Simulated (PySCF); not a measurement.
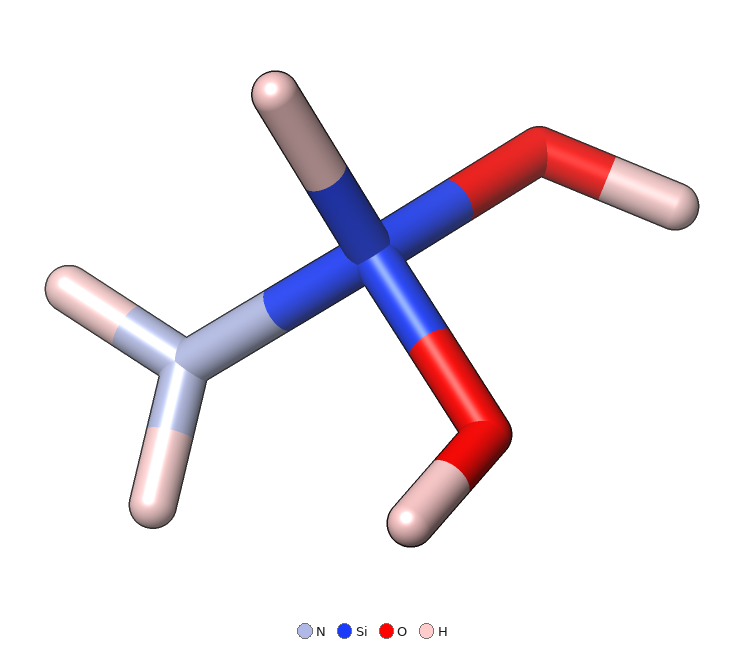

Geometry: a frame of a GFN2-xTB molecular-dynamics simulation, not a minimum. Properties computed with PBE0/pcSseg-1, gas phase (PySCF 2.14.0).

Predict the main results.

The species is H5NO2Si (`N[SiH](O)O`).
- dipole moment: 2.41 D
- HOMO energy (Kohn–Sham orbital): −7.27 eV
- LUMO energy (Kohn–Sham orbital): 0.72 eV
- HOMO–LUMO gap: 7.99 eV

Run time: the PBE0/pcSseg-1 NMR shielding run behind this (9 atoms in its input) took 22 s of wall time on one thread (processor not recorded).
